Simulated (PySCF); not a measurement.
# Geometry relaxation, with input and output: Si2NH6Cl

Si2NH6Cl, computed with PBE0-D3(BJ)/def2-SVPD geometry optimisation, gas phase (PySCF 2.14.0).

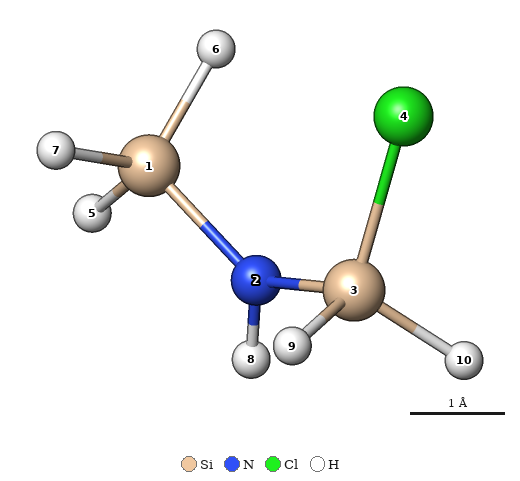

Fig. 1: The starting structure (ball-and-stick view, seen at a tilt; atoms are numbered from 1 in the order of the input). Bond lengths as drawn: Cl–Si 2.00 Å, H–N 1.01 Å, H–Si 1.46 to 1.47 Å and N–Si 1.72 to 1.74 Å.

Input file
```
{"job": {"xc": "PBE0", "basis": "def2-SVPD", "d3": "d3bj", "grid": 2, "kind": "geom"}, "charge": 0, "multiplicity": 1}
Si     1.316438     0.736296     0.474516
N      0.126190     0.093326    -0.624197
Si    -1.362875    -0.720191    -0.315672
Cl    -1.148956    -1.763740     1.380976
H      2.320997     1.346673    -0.395642
H      1.870693    -0.364871     1.258293
H      0.696997     1.731846     1.353045
H      0.252775     0.360147    -1.585899
H     -2.471468     0.212943    -0.115822
H     -1.600792    -1.632429    -1.429597
```

The first line tells a small driver script what to run in PySCF; the rest is the geometry in Å.

Run on 1 CPU thread, shared host.

Run as:
```bash
OMP_NUM_THREADS=1 python <driver script> task.json out
```

The program's output
```
step   0  E = -1096.81623476  max force = 0.026432
step   1  E = -1096.82104739  max force = 0.006768
step   2  E = -1096.82131248  max force = 0.003431
step   3  E = -1096.82142447  max force = 0.000978
step   4  E = -1096.82149216  max force = 0.001830
step   5  E = -1096.82169721  max force = 0.006371
step   6  E = -1096.82230950  max force = 0.015259
step   7  E = -1096.82242568  max force = 0.022304
step   8  E = -1096.82350003  max force = 0.012529
step   9  E = -1096.82422990  max force = 0.006449
step  10  E = -1096.82461864  max force = 0.002508
step  11  E = -1096.82469440  max force = 0.000459
step  12  E = -1096.82470232  max force = 0.000398
optimisation converged
```

Trajectory as extended XYZ (Å, eV, eV/Å), 13 frames, from step=0 to step=12
```
10
Properties=species:S:1:pos:R:3:forces:R:3 step=0 energy=-29845.88996
Si    1.3164    0.7363    0.4745   -0.4304  -0.2422  -0.3348
N     0.1262    0.0933   -0.6242   -0.1851  -0.0815   0.0443
Si   -1.3629   -0.7202   -0.3157    0.4178   0.8215  -0.9946
Cl   -1.1490   -1.7637    1.3810    0.1108  -0.8242   1.3592
H     2.3210    1.3467   -0.3956    0.4859   0.2980  -0.1890
H     1.8707   -0.3649    1.2583    0.3363  -0.3022   0.4103
H     0.6970    1.7318    1.3531   -0.0718   0.4062   0.4357
H     0.2528    0.3602   -1.5859    0.1052   0.0593  -0.4022
H    -2.4715    0.2129   -0.1158   -0.5020   0.2266   0.0871
H    -1.6008   -1.6324   -1.4296   -0.2668  -0.3613  -0.4159
10
Properties=species:S:1:pos:R:3:forces:R:3 step=1 energy=-29846.02092
Si    1.1515    0.0791    0.6756    0.1083   0.0761   0.0623
N    -0.0379   -0.5481   -0.4564   -0.0119   0.0288  -0.0428
Si   -1.5384   -1.3468   -0.1566   -0.0741  -0.2029   0.3480
Cl   -1.3283   -2.4454    1.6302   -0.0131   0.1991  -0.3287
H     2.2071    0.7442   -0.1477   -0.0575  -0.0227  -0.0035
H     1.7793   -0.9948    1.5002   -0.0521  -0.0138  -0.0597
H     0.5567    1.0845    1.6091   -0.0416  -0.0434  -0.0423
H     0.1726   -0.3797   -1.4361    0.0254  -0.0569   0.0639
H    -2.6964   -0.4444    0.0995    0.0629   0.0135   0.0071
H    -1.8640   -2.2872   -1.2636    0.0537   0.0222  -0.0043
10
Properties=species:S:1:pos:R:3:forces:R:3 step=2 energy=-29846.02813
Si    1.1452    0.0770    0.6754    0.0485   0.0370   0.0152
N    -0.0340   -0.5499   -0.4646   -0.0194   0.0338  -0.0250
Si   -1.5334   -1.3421   -0.1497   -0.0264  -0.1253   0.1764
Cl   -1.3044   -2.4302    1.6276   -0.0223   0.0984  -0.1704
H     2.1991    0.7462   -0.1419   -0.0073   0.0068   0.0003
H     1.7580   -1.0088    1.4912    0.0026  -0.0060  -0.0103
H     0.5266    1.0706    1.6025   -0.0157  -0.0115   0.0015
H     0.1820   -0.3914   -1.4432    0.0239  -0.0515   0.0134
H    -2.6783   -0.4284    0.1128    0.0105   0.0115   0.0100
H    -1.8586   -2.2816   -1.2559    0.0056   0.0068  -0.0111
10
Properties=species:S:1:pos:R:3:forces:R:3 step=3 energy=-29846.03118
Si    1.1492    0.0810    0.6754   -0.0503  -0.0079  -0.0190
N    -0.0319   -0.5576   -0.4577   -0.0105   0.0391  -0.0064
Si   -1.5367   -1.3431   -0.1449    0.0270   0.0072   0.0240
Cl   -1.3163   -2.4323    1.6181   -0.0106  -0.0160   0.0064
H     2.1913    0.7596   -0.1475    0.0095   0.0135   0.0023
H     1.7695   -1.0039    1.4853    0.0278   0.0001   0.0128
H     0.5154    1.0651    1.6015    0.0053   0.0002   0.0197
H     0.1916   -0.4167   -1.4363    0.0277  -0.0474  -0.0328
H    -2.6700   -0.4165    0.1189   -0.0132   0.0028   0.0039
H    -1.8599   -2.2741   -1.2587   -0.0127   0.0083  -0.0108
10
Properties=species:S:1:pos:R:3:forces:R:3 step=4 energy=-29846.03302
Si    1.1472    0.0823    0.6741   -0.0467  -0.0112  -0.0350
N    -0.0272   -0.5649   -0.4618   -0.0088   0.0412   0.0171
Si   -1.5358   -1.3411   -0.1401    0.0192   0.0707  -0.0941
Cl   -1.3214   -2.4355    1.6134    0.0025  -0.0658   0.0899
H     2.1837    0.7737   -0.1452    0.0105   0.0131   0.0050
H     1.7787   -0.9978    1.4831    0.0239   0.0056   0.0084
H     0.5005    1.0564    1.6020    0.0038  -0.0038   0.0157
H     0.2046   -0.4440   -1.4415    0.0219  -0.0524  -0.0098
H    -2.6596   -0.4036    0.1282   -0.0090  -0.0040   0.0083
H    -1.8686   -2.2641   -1.2580   -0.0173   0.0065  -0.0054
10
Properties=species:S:1:pos:R:3:forces:R:3 step=5 energy=-29846.03860
Si    1.1454    0.0904    0.6683   -0.0234  -0.0091  -0.0353
N    -0.0115   -0.5937   -0.4639   -0.0211   0.0421   0.0545
Si   -1.5367   -1.3346   -0.1284   -0.0005   0.2158  -0.3276
Cl   -1.3581   -2.4615    1.5950    0.0262  -0.1778   0.2576
H     2.1557    0.8263   -0.1458    0.0034   0.0067   0.0068
H     1.8262   -0.9626    1.4766    0.0089   0.0094  -0.0081
H     0.4588    1.0308    1.6027   -0.0054  -0.0121   0.0006
H     0.2515   -0.5499   -1.4424    0.0169  -0.0613   0.0189
H    -2.6265   -0.3618    0.1573    0.0078  -0.0152   0.0231
H    -1.9025   -2.2222   -1.2652   -0.0128   0.0016   0.0095
10
Properties=species:S:1:pos:R:3:forces:R:3 step=6 energy=-29846.05526
Si    1.1384    0.1159    0.6447    0.0775   0.0102  -0.0159
N     0.0401   -0.6880   -0.4642   -0.0766   0.0365   0.1432
Si   -1.5348   -1.3097   -0.1016   -0.0106   0.5417  -0.7847
Cl   -1.4900   -2.5461    1.5285    0.0296  -0.4547   0.5643
H     2.0492    0.9819   -0.1608   -0.0077   0.0052   0.0193
H     1.9701   -0.8332    1.4495   -0.0365   0.0060  -0.0605
H     0.3357    0.9408    1.5959   -0.0320  -0.0261  -0.0451
H     0.3937   -0.8941   -1.3929    0.0039  -0.0570   0.0777
H    -2.5046   -0.2356    0.2503    0.0647  -0.0244   0.0464
H    -1.9956   -2.0705   -1.2953   -0.0122  -0.0374   0.0553
10
Properties=species:S:1:pos:R:3:forces:R:3 step=7 energy=-29846.05842
Si    1.1257    0.1508    0.5892    0.1904   0.0776   0.0944
N     0.1232   -0.8482   -0.4449   -0.0639  -0.1271   0.3361
Si   -1.5171   -1.2748   -0.0768    0.0620   0.9182  -1.1469
Cl   -1.7484   -2.6460    1.4038   -0.0522  -0.7592   0.7224
H     1.8327    1.1857   -0.2250   -0.0418   0.0083   0.0282
H     2.1731   -0.5906    1.3703   -0.1197  -0.0531  -0.1451
H     0.1922    0.7761    1.5725   -0.0028   0.0359  -0.0773
H     0.5712   -1.4029   -1.1686   -0.0168   0.0649   0.0477
H    -2.2686   -0.0722    0.3776    0.1157  -0.0343   0.0187
H    -2.0817   -1.8166   -1.3438   -0.0710  -0.1313   0.1218
10
Properties=species:S:1:pos:R:3:forces:R:3 step=8 energy=-29846.08765
Si    1.1371    0.1422    0.6196    0.1059   0.0560   0.0421
N     0.0824   -0.7702   -0.4443   -0.0751  -0.0485   0.0961
Si   -1.5322   -1.2901   -0.0963    0.0115   0.5296  -0.6442
Cl   -1.6318   -2.6276    1.4614   -0.0065  -0.4085   0.4278
H     1.9477    1.0994   -0.1921   -0.0276  -0.0060   0.0121
H     2.0842   -0.7082    1.4093   -0.0581  -0.0171  -0.0800
H     0.2654    0.8771    1.5838   -0.0307  -0.0243  -0.0665
H     0.4974   -1.1730   -1.2798   -0.0051  -0.0014   0.0988
H    -2.3852   -0.1419    0.3151    0.0768  -0.0294   0.0480
H    -2.0627   -1.9463   -1.3226    0.0088  -0.0503   0.0658
10
Properties=species:S:1:pos:R:3:forces:R:3 step=9 energy=-29846.10752
Si    1.1378    0.1583    0.6103    0.0656   0.0693   0.0486
N     0.0983   -0.8027   -0.4246   -0.0597  -0.0886   0.0152
Si   -1.5319   -1.2809   -0.1022    0.0091   0.3238  -0.3316
Cl   -1.6936   -2.6742    1.4251   -0.0055  -0.2085   0.2006
H     1.9076    1.1392   -0.2128   -0.0246  -0.0146   0.0022
H     2.1195   -0.6604    1.3874   -0.0376  -0.0217  -0.0499
H     0.2476    0.8725    1.5719   -0.0191  -0.0211  -0.0471
H     0.5370   -1.2770   -1.2092    0.0023   0.0174   0.0806
H    -2.3317   -0.1089    0.3409    0.0457  -0.0285   0.0453
H    -2.0885   -1.9045   -1.3325    0.0238  -0.0274   0.0361
10
Properties=species:S:1:pos:R:3:forces:R:3 step=10 energy=-29846.11809
Si    1.1344    0.1886    0.5884   -0.0076   0.0503   0.0234
N     0.1362   -0.8798   -0.3795   -0.0111  -0.1290   0.0263
Si   -1.5252   -1.2570   -0.1130   -0.0340  -0.0023   0.0007
Cl   -1.8353   -2.7547    1.3222    0.0484   0.0469  -0.0272
H     1.8107    1.2060   -0.2703   -0.0051  -0.0081  -0.0041
H     2.1875   -0.5545    1.3421   -0.0096  -0.0220  -0.0051
H     0.2043    0.8570    1.5417    0.0169   0.0201   0.0059
H     0.6185   -1.5026   -1.0207    0.0204   0.0396  -0.0135
H    -2.2122   -0.0504    0.4086   -0.0108  -0.0013   0.0029
H    -2.1167   -1.7913   -1.3654   -0.0075   0.0058  -0.0095
10
Properties=species:S:1:pos:R:3:forces:R:3 step=11 energy=-29846.12016
Si    1.1318    0.1814    0.5989    0.0065   0.0141  -0.0055
N     0.1242   -0.8561   -0.3940   -0.0236  -0.0231   0.0046
Si   -1.5282   -1.2601   -0.1151   -0.0063  -0.0174   0.0147
Cl   -1.7713   -2.7368    1.3520    0.0032   0.0177  -0.0160
H     1.8475    1.1789   -0.2504    0.0030  -0.0016  -0.0005
H     2.1496   -0.5988    1.3633    0.0029  -0.0006   0.0069
H     0.2124    0.8763    1.5437   -0.0008  -0.0026  -0.0013
H     0.5999   -1.4290   -1.0840    0.0139   0.0058  -0.0004
H    -2.2482   -0.0678    0.3958    0.0015  -0.0016   0.0037
H    -2.1153   -1.8265   -1.3559   -0.0002   0.0093  -0.0061
10
Properties=species:S:1:pos:R:3:forces:R:3 step=12 energy=-29846.12037
Si    1.1324    0.1828    0.5983   -0.0046   0.0068  -0.0043
N     0.1257   -0.8614   -0.3890   -0.0047  -0.0205   0.0068
Si   -1.5291   -1.2598   -0.1159   -0.0007  -0.0087   0.0110
Cl   -1.7818   -2.7427    1.3424    0.0020   0.0099  -0.0116
H     1.8448    1.1789   -0.2554    0.0024  -0.0023  -0.0005
H     2.1533   -0.5917    1.3649   -0.0006  -0.0003   0.0031
H     0.2117    0.8785    1.5411    0.0010   0.0015   0.0006
H     0.6045   -1.4408   -1.0715    0.0078   0.0064  -0.0037
H    -2.2432   -0.0666    0.4006   -0.0006   0.0011   0.0009
H    -2.1162   -1.8158   -1.3614   -0.0020   0.0060  -0.0023
```

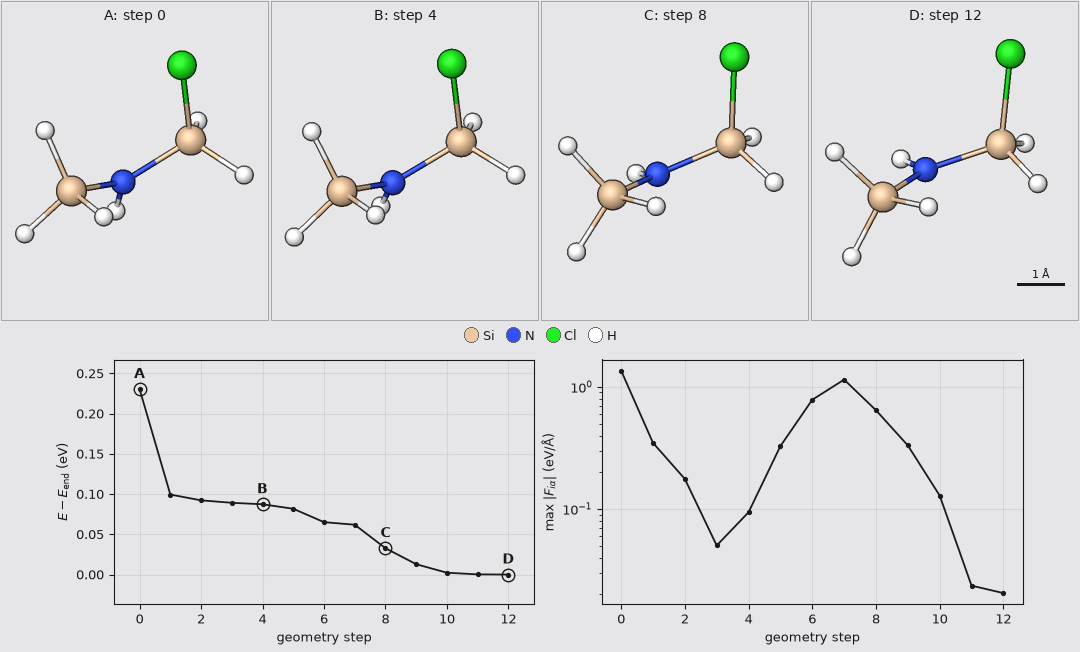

Fig. 2: Frames of the relaxation (ball-and-stick view, seen at a tilt) above the curves, on which the letters mark them (steps are counted from 0).

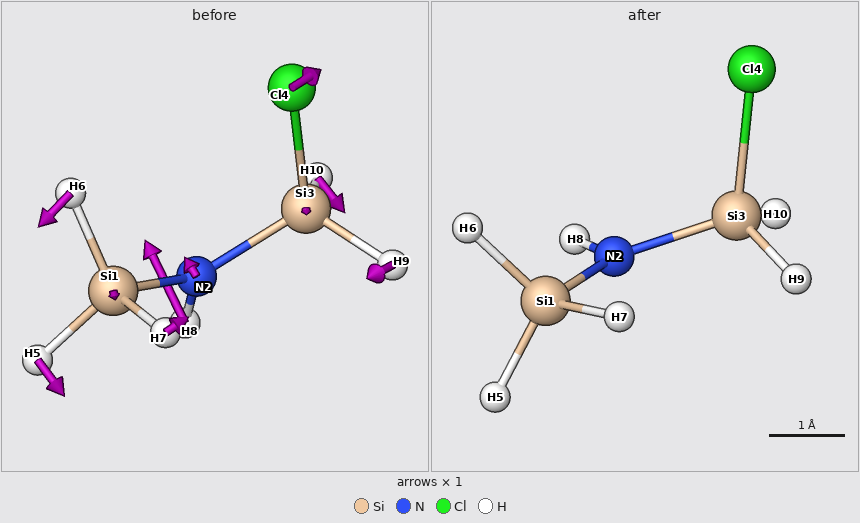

Fig. 3: Before (left) and after (right) the relaxation, at one scale (ball-and-stick view, seen at a tilt). The pink arrows give the displacements, at true length. The atom that moves furthest after the best rigid fit is H8 (1.25 Å). Largest moves by element: H 1.25 Å, Cl 0.62 Å, N 0.32 Å, Si 0.14 Å. Among the contacts that change: Si3–Cl4 2.003 → 2.095 Å, Si1–H5 1.462 → 1.493 Å, Si3–H10 1.459 → 1.485 Å, Si1–H7 1.465 → 1.490 Å. Among the angles that change: N2–Si1–H5 104.4° → 110.4°, N2–Si3–Cl4 107.8° → 112.9°, Cl4–Si3–H10 109.8° → 105.7°. The energy falls by 0.230 eV in 12 geometry steps. Largest force component: 1.4 eV/Å at the start, 0.021 eV/Å at the end. (Atoms are counted from 1 in the order of the input.)

Summary

| quantity | value |
| --- | --- |
| outcome | converged |
| total energy | −1096.824702 hartree |
| dipole moment | 2.09 D |
| point group | C1 |
| wall time | 98 s |
| peak memory | 0.63 GiB |

Hardware used: one thread of Arm Neoverse V2. The machine was shared with other jobs.
